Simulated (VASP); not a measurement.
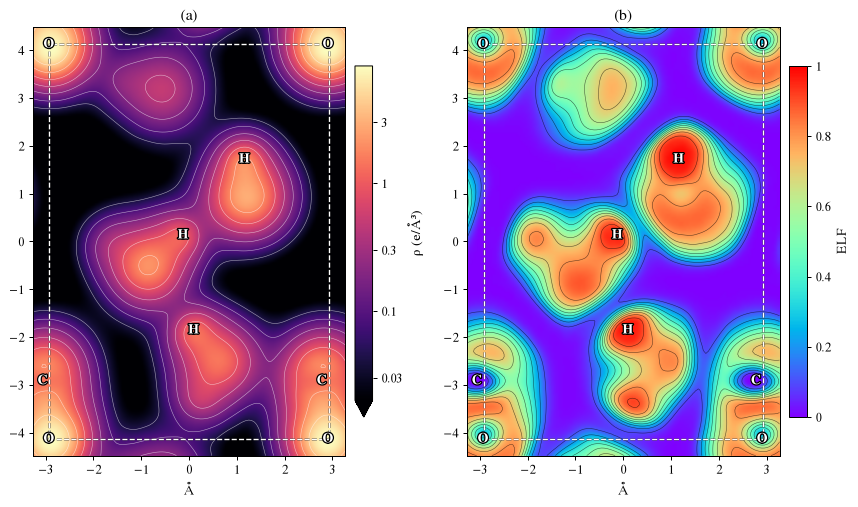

*H$_{10}$CO$_{5}$ (amorphous cell). (a) valence charge density (pseudo); (b) ELF on the (011) plane of the calculation cell.*

Not relaxed (largest force 1.5 eV/Å).

Level of theory: VASP Kohn-Sham DFT of a periodic cell, PBE with D3(BJ), VASP PAW PBE potentials, recommended in VASP 6.6.1.

What do the fields say about this system?

- Atoms in the plane: O, H and C.
- Atoms just off the plane (O, 0.5 Å away and H, 0.4 Å away) can leave unmarked features too.
- C–O (1.23 Å): ρ is about 3.2 e/Å³ halfway; the ELF peaks at about 0.85 between the atoms (inside overlapping PAW spheres, so only a guide); a short, multiple covalent bond.
- Between the atoms the lowest density in this plane is 0.002 e/Å³.
- The ELF also peaks beside O, away from the bonds: lone-pair regions.

Timing: the PBE+D3(BJ) single point behind this (16 atoms in its input) took 43 s on one MPI rank of Intel Xeon Platinum 8375C (Ice Lake). The command was `mpirun -np 1 vasp_gam > vasp.out`. The host was shared, so the time is rough.
